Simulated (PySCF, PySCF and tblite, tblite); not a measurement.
# C7H11N: a path driven as pyramidal inversion, and NMR exchange

How fast is pyramidal inversion in C7H11N (`C#C[C@@]1(C)NC[C@@H]1C`), and when do the exchanging lines merge?

Computed with tblite 0.8.0 (tight binding) and PySCF 2.14.0 (DFT, with response routines of our own); each step states its level. Atoms count from 0 throughout.

## 1. The molecule as given

19 atoms, charge 0, multiplicity 1; geometry from: force field or distance geometry start.

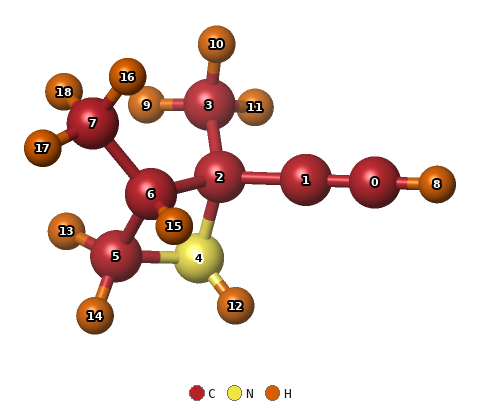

The starting geometry (carbon red, nitrogen yellow, hydrogen orange), atoms numbered.

## 2. GFN2-xTB relaxation, start minimum

Job settings and geometry (Å):

```
{"job": {"xc": "GFN2-xTB", "basis": "xTB", "kind": "relax"}, "charge": 0, "multiplicity": 1}
C     -2.017100     1.369400    -1.898000
C     -1.401100     0.732800    -1.111700
C     -0.624800    -0.054100    -0.137800
C     -1.236800     0.034100     1.250300
N     -0.526400    -1.463100    -0.595400
C      0.900900    -1.475800    -0.237200
C      0.916900     0.067100    -0.305600
C      1.737500     0.792500     0.756600
H     -2.583200     1.938600    -2.599200
H     -0.715000    -0.620800     1.975800
H     -1.189200     1.048100     1.647100
H     -2.293100    -0.282100     1.260800
H     -0.683200    -1.559000    -1.596800
H      1.096200    -1.901400     0.755800
H      1.554400    -1.972500    -0.951200
H      1.213500     0.419800    -1.288400
H      1.515000     1.863700     0.738800
H      2.800600     0.653900     0.562300
H      1.525200     0.418100     1.766300
```

Run with:

```console
$ OMP_NUM_THREADS=1 python ens_run.py task.json out
```

The driver reads the study from task.json and runs its stages one after another.

Output:

```text
step      E/eV     max force
  0    -637.25670    2.162
  1    -637.23334    5.287
  2    -637.36943    0.567
  3    -637.38798    0.395
  4    -637.40390    0.274
  5    -637.41520    0.178
  6    -637.41878    0.188
  7    -637.42362    0.181
  8    -637.42728    0.153
  9    -637.43016    0.117
 10    -637.43196    0.097
 11    -637.43376    0.092
 12    -637.43582    0.126
 13    -637.43817    0.134
 14    -637.44086    0.160
 15    -637.44418    0.166
 16    -637.44800    0.150
 17    -637.45141    0.133
 18    -637.45385    0.097
 19    -637.45580    0.101
 20    -637.45790    0.106
 21    -637.46018    0.109
 22    -637.46223    0.090
 23    -637.46391    0.086
 24    -637.46553    0.120
 25    -637.46731    0.135
 26    -637.46896    0.110
 27    -637.47021    0.083
 28    -637.47124    0.092
 29    -637.47231    0.111
 30    -637.47359    0.096
 31    -637.47463    0.076
 32    -637.47537    0.062
 33    -637.47617    0.062
 34    -637.47709    0.073
 35    -637.47807    0.073
 36    -637.47896    0.071
 37    -637.47979    0.070
 38    -637.48058    0.071
 39    -637.48131    0.060
 40    -637.48210    0.060
 41    -637.48319    0.079
 42    -637.48480    0.098
 43    -637.48685    0.114
 44    -637.48899    0.107
 45    -637.49067    0.149
 46    -637.49207    0.100
 47    -637.49362    0.091
 48    -637.49617    0.153
 49    -637.49747    0.086
 50    -637.49931    0.118
 51    -637.50175    0.139
 52    -637.50531    0.134
 53    -637.50840    0.200
 54    -637.50808    0.251
 55    -637.51333    0.109
 56    -637.51501    0.085
 57    -637.51780    0.109
 58    -637.51908    0.164
 59    -637.52060    0.151
 60    -637.52296    0.112
 61    -637.52362    0.116
 62    -637.52450    0.076
 63    -637.52513    0.079
 64    -637.52586    0.078
 65    -637.52672    0.071
 66    -637.52771    0.091
 67    -637.52825    0.114
 68    -637.52889    0.077
 69    -637.53006    0.086
 70    -637.53073    0.084
 71    -637.53147    0.089
 72    -637.53202    0.088
 73    -637.53247    0.054
 74    -637.53288    0.067
 75    -637.53327    0.053
 76    -637.53360    0.045
 77    -637.53379    0.035
 78    -637.53404    0.041
 79    -637.53427    0.039
 80    -637.53451    0.039
 81    -637.53475    0.036
 82    -637.53504    0.042
 83    -637.53539    0.046
 84    -637.53575    0.040
 85    -637.53602    0.032
 86    -637.53622    0.031
 87    -637.53639    0.029
 88    -637.53656    0.029
 89    -637.53670    0.029
 90    -637.53679    0.020
 91    -637.53685    0.020
 92    -637.53690    0.018
 93    -637.53693    0.017
 94    -637.53696    0.013
 95    -637.53700    0.017
 96    -637.53704    0.020
 97    -637.53710    0.018
 98    -637.53715    0.020
 99    -637.53719    0.017
100    -637.53723    0.015
101    -637.53727    0.016
102    -637.53731    0.013
103    -637.53734    0.012
104    -637.53737    0.011
105    -637.53739    0.012
106    -637.53740    0.010
107    -637.53742    0.006
108    -637.53743    0.007
109    -637.53743    0.007
110    -637.53744    0.008
111    -637.53745    0.007
112    -637.53746    0.007
113    -637.53747    0.009
114    -637.53749    0.008
115    -637.53750    0.008
116    -637.53751    0.008
117    -637.53752    0.007
118    -637.53753    0.006
119    -637.53754    0.005
120    -637.53754    0.005
121    -637.53754    0.004
122    -637.53755    0.004
123    -637.53755    0.004
124    -637.53755    0.004
125    -637.53756    0.004
126    -637.53756    0.007
127    -637.53756    0.009
128    -637.53757    0.009
129    -637.53758    0.013
130    -637.53758    0.006
131    -637.53759    0.006
132    -637.53760    0.006
133    -637.53760    0.006
134    -637.53760    0.004
135    -637.53760    0.003
```

Gain 0.281 eV; displacement 0.61 Å root mean square.

## 3. Relaxed scan, inversion

Job settings and geometry (Å):

```
{"job": {"xc": "GFN2-xTB", "basis": "xTB", "coordinate": [["t", [12, 2, 5, 4], 0.3333333333333333], ["t", [2, 5, 12, 4], 0.3333333333333333], ["t", [5, 12, 2, 4], 0.3333333333333333]], "kind": "drive"}, "charge": 0, "multiplicity": 1}
C     -1.936588     0.948721    -2.135170
C     -1.341140     0.556910    -1.172512
C     -0.607303    -0.012776    -0.055442
C     -1.276329     0.377455     1.257543
N     -0.379988    -1.464629    -0.183137
C      0.981831    -1.261131    -0.674779
C      0.926801     0.205591    -0.216911
C      1.710669     0.504094     1.046178
H     -2.465993     1.322131    -2.960719
H     -0.792893    -0.128696     2.086678
H     -1.220760     1.453762     1.402389
H     -2.322591     0.080467     1.232716
H     -1.017798    -1.966663    -0.790208
H      1.708167    -1.895880    -0.161426
H      1.107220    -1.373730    -1.757636
H      1.177997     0.931089    -0.993387
H      1.447399     1.482535     1.441580
H      2.775831     0.498496     0.821718
H      1.515663    -0.248496     1.805064
```

Output:

```text
point  coordinate     E/eV
  0    -28.900     -637.49461
  1    -19.800     -637.40685
  2    -10.100     -637.33158
  3     -0.300     -637.29128
  4      9.800     -637.31969
  5     19.500     -637.37848
  6     28.700     -637.45184
  7     37.000     -637.49531
```

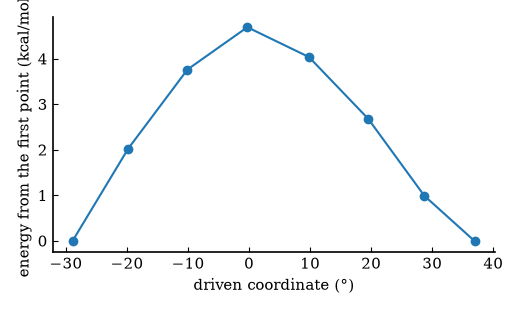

Energy along the scan.

## 4. Nudged elastic band, leg 1

The job, as its differences from that of step 3:

```diff
@@ -1,2 +1,2 @@
-{"job": {"xc": "GFN2-xTB", "basis": "xTB", "coordinate": [["t", [12, 2, 5, 4], 0.3333333333333333], ["t", [2, 5, 12, 4], 0.3333333333333333], ["t", [5, 12, 2, 4], 0.3333333333333333]], "kind": "drive"}, "charge": 0, "multiplicity": 1}
+{"job": {"xc": "GFN2-xTB", "basis": "xTB", "kind": "neb"}, "charge": 0, "multiplicity": 1}
 C     -1.936588     0.948721    -2.135170
```

Output:

```text
image   E - E0 / eV
  0       0.0000
  1       0.0045
  2       0.0632
  3       0.2471
  4       0.0764
  5       0.0469
  6       0.0394
```

The run did not converge, so its numbers are no properties of the molecule.

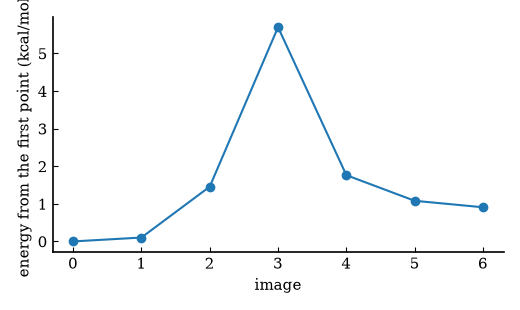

Energy along the band.

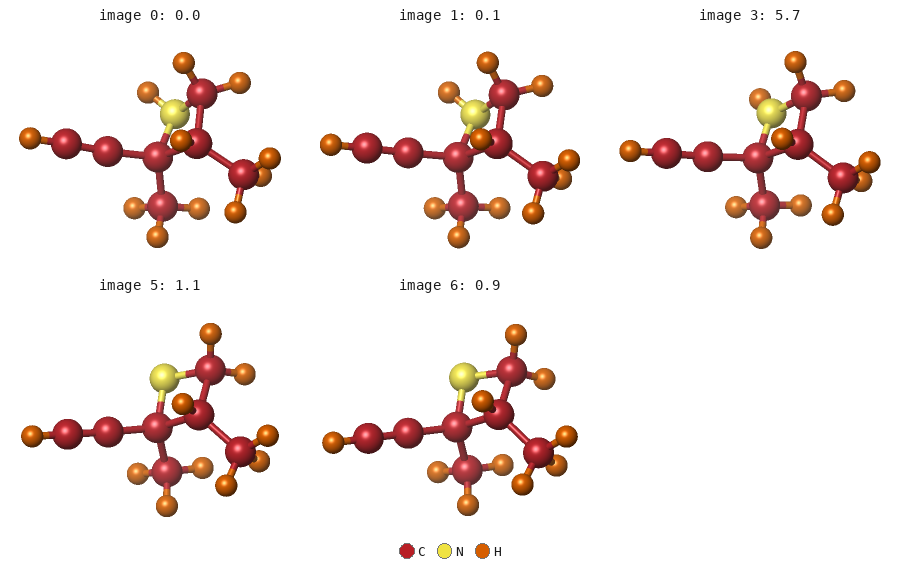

Images along the band, with energies in kcal/mol.

## 5. Saddle search, leg 1

Job settings and geometry (Å):

```
{"job": {"xc": "GFN2-xTB", "basis": "xTB", "kind": "saddle"}, "charge": 0, "multiplicity": 1}
C     -1.955994     1.145266    -2.107037
C     -1.357526     0.653063    -1.193694
C     -0.618192    -0.018304    -0.127612
C     -1.275118     0.296539     1.216690
N     -0.395494    -1.415230    -0.397018
C      1.012920    -1.313604    -0.635495
C      0.926630     0.179269    -0.258762
C      1.687722     0.561955     0.996554
H     -2.484870     1.590938    -2.897539
H     -0.784049    -0.254766     2.012889
H     -1.221864     1.361972     1.426606
H     -2.322881     0.004743     1.182065
H     -1.023497    -2.191725    -0.416511
H      1.644844    -1.916703     0.030708
H      1.316031    -1.503315    -1.676116
H      1.189449     0.854145    -1.075269
H      1.403283     1.553440     1.342101
H      2.755122     0.566471     0.784026
H      1.503483    -0.154155     1.793415
```

Output:

```text
step      E/eV     max force
  0    -637.29128   0.1988
  1    -637.29421   0.0855
  2    -637.29890   0.0954
  3    -637.30072   0.1001
  4    -637.30108   0.1133
  5    -637.30113   0.1070
  6    -637.30134   0.0014
lowest wavenumbers (cm-1): -588.5 88.8 129.8 157.3 188.5 218.4
```

Point group C1; 1 imaginary mode, 588i cm⁻¹, carried by H12, N4. Steps downhill from it reached both ends.

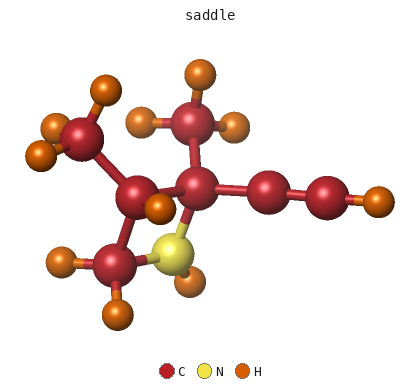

The saddle point.

## 6. Shieldings, start: CAM-B3LYP/pcSseg-1

Job settings and geometry (Å):

```
{"job": {"kind": "nmr", "xc": "CAM-B3LYP", "basis": "pcSseg-1", "pop": false}, "charge": 0, "multiplicity": 1}
C     -1.936588     0.948721    -2.135170
C     -1.341140     0.556910    -1.172512
C     -0.607303    -0.012776    -0.055442
C     -1.276329     0.377455     1.257543
N     -0.379988    -1.464629    -0.183137
C      0.981831    -1.261131    -0.674779
C      0.926801     0.205591    -0.216911
C      1.710669     0.504094     1.046178
H     -2.465993     1.322131    -2.960719
H     -0.792893    -0.128696     2.086678
H     -1.220760     1.453762     1.402389
H     -2.322591     0.080467     1.232716
H     -1.017798    -1.966663    -0.790208
H      1.708167    -1.895880    -0.161426
H      1.107220    -1.373730    -1.757636
H      1.177997     0.931089    -0.993387
H      1.447399     1.482535     1.441580
H      2.775831     0.498496     0.821718
H      1.515663    -0.248496     1.805064
```

Output:

```text
coarse grid: 15488 points
cycle   1  E = -327.6721257242  dE =  1.319e+00  |g| = 4.455e-01  |ddm| = 3.961e+00
cycle   2  E = -327.6943590763  dE = -2.223e-02  |g| = 3.646e-01  |ddm| = 8.154e-01
cycle   3  E = -327.7216838909  dE = -2.732e-02  |g| = 6.631e-02  |ddm| = 3.015e-01
cycle   4  E = -327.7223284015  dE = -6.445e-04  |g| = 3.817e-02  |ddm| = 8.699e-02
cycle   5  E = -327.7226450765  dE = -3.167e-04  |g| = 1.104e-02  |ddm| = 3.684e-02
cycle   6  E = -327.7226712318  dE = -2.616e-05  |g| = 3.173e-03  |ddm| = 9.987e-03
cycle   7  E = -327.7226735291  dE = -2.297e-06  |g| = 6.091e-04  |ddm| = 3.159e-03
final grid: 148544 points
cycle   8  E = -327.7923524248  dE = -4.075e-05  |g| = 4.377e-03  |ddm| = 3.333e-02
cycle   9  E = -327.7923535858  dE = -1.161e-06  |g| = 3.911e-03  |ddm| = 8.723e-03
cycle  10  E = -327.7923572744  dE = -3.689e-06  |g| = 4.960e-04  |ddm| = 4.100e-03
cycle  11  E = -327.7923573107  dE = -3.628e-08  |g| = 3.196e-04  |ddm| = 7.395e-04
cycle  12  E = -327.7923573336  dE = -2.295e-08  |g| = 7.954e-05  |ddm| = 2.631e-04
cycle  13  E = -327.7923573351  dE = -1.523e-09  |g| = 1.488e-05  |ddm| = 1.041e-04
cycle  14  E = -327.7923573352  dE = -6.412e-11  |g| = 5.181e-06  |ddm| = 2.119e-05
converged SCF energy = -327.7923573352

GIAO shielding tensors (ppm)
atom      isotropic    diamagn.    paramagn.     s11        s22        s33       span
  0 C      106.062     258.734    -152.673     42.953     46.205    229.027    186.074
  1 C       87.257     264.029    -176.772    -24.445    -19.391    305.607    330.051
  2 C      129.146     239.817    -110.670    111.833    127.429    148.176     36.344
  3 C      157.167     243.241     -86.075    136.047    153.242    182.211     46.164
  4 N      202.139     320.514    -118.375    157.295    187.257    261.865    104.570
  5 C      132.994     247.073    -114.080    113.767    128.787    156.427     42.659
  6 C      144.677     246.757    -102.080    125.415    142.753    165.862     40.446
  7 C      167.298     244.917     -77.618    156.585    164.608    180.703     24.118
  8 H       29.808      34.286      -4.478     25.069     25.278     39.078     14.008
  9 H       30.207      30.007       0.200     25.885     29.847     34.890      9.005
 10 H       30.682      29.222       1.460     27.655     27.822     36.568      8.913
 11 H       30.329      28.383       1.946     26.515     28.840     35.630      9.115
 12 H       30.813      33.007      -2.195     24.721     29.187     38.530     13.809
 13 H       28.772      30.023      -1.251     25.785     26.143     34.388      8.603
 14 H       27.749      30.406      -2.656     24.814     26.258     32.176      7.361
 15 H       29.350      31.595      -2.245     24.603     30.386     33.061      8.458
 16 H       30.562      29.594       0.968     26.223     28.743     36.720     10.497
 17 H       30.626      28.281       2.345     26.201     27.971     37.706     11.505
 18 H       30.377      30.186       0.191     26.264     29.453     35.415      9.150
```

Run time: 2.1 min. Hardware: 1 thread of Intel Xeon at 2.50GHz, shared host; peak memory 0.94 GiB.

Key values: HOMO -7.93 eV, LUMO 2.19 eV; dipole 0.89 D.

(Continued in part 2 of 2.)
